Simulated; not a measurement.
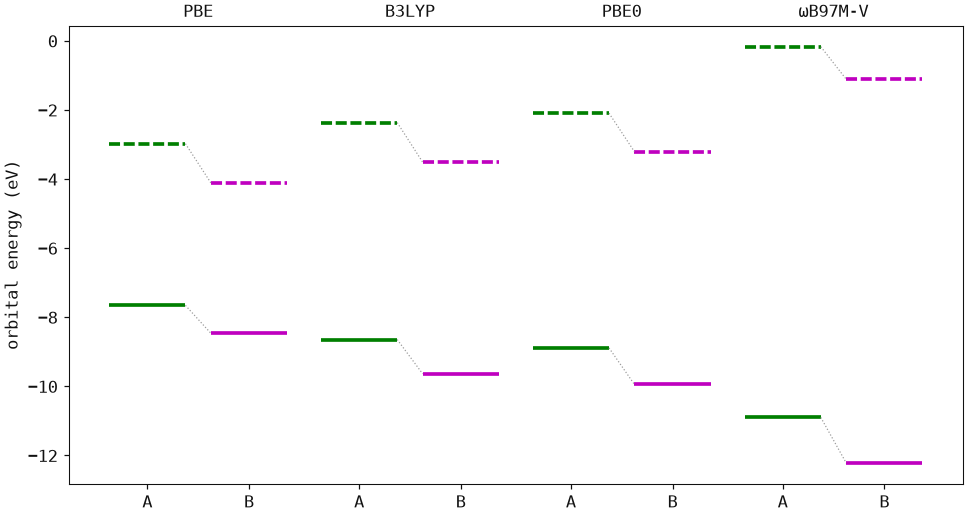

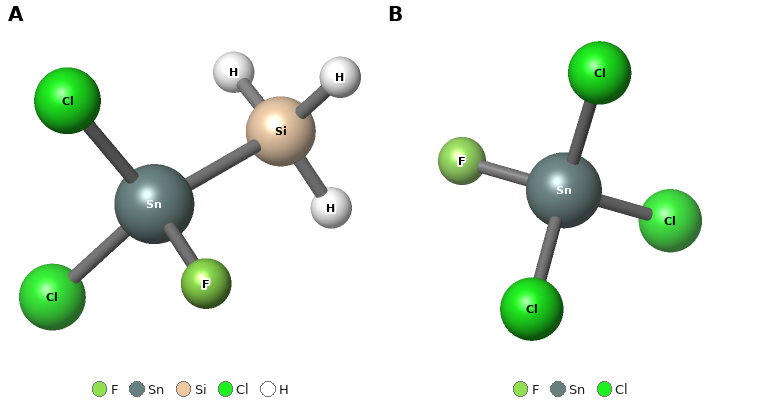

One change: A, SnSiH₃Cl₂F (SMILES [F][Sn]([SiH3])([Cl])[Cl]), becomes B, SnCl₃F (SMILES [F][Sn]([Cl])([Cl])[Cl]). SiH₃ on Sn is replaced by Cl. HOMO (solid) and LUMO (dashed) computed in def2-TZVPP at PBE0-D4/def2-TZVP geometries, both minima by their frequencies, gas phase.

What does the change do to HOMO and LUMO?

Answer. PBE: the HOMO falls by 0.81 eV, the LUMO falls by 1.13 eV, and the separation goes from 4.68 to 4.35 eV. B3LYP: the HOMO falls by 0.99 eV, the LUMO falls by 1.14 eV, and the separation goes from 6.28 to 6.13 eV. PBE0: the HOMO falls by 1.06 eV, the LUMO falls by 1.11 eV, and the separation goes from 6.79 to 6.74 eV. ωB97M-V: the HOMO falls by 1.32 eV, the LUMO falls by 0.94 eV, and the separation goes from 10.73 to 11.11 eV.

Do the functionals agree on the effect?

Answer. They agree on the direction for both levels; the HOMO shift lies between −1.32 and −0.81 eV and the LUMO shift between −1.14 and −0.94 eV, while the separations themselves differ by up to 6.8 eV between functionals.

Known limits of this run: core potentials past krypton; spin-orbit coupling is left out, and with Sn it can shift these values.
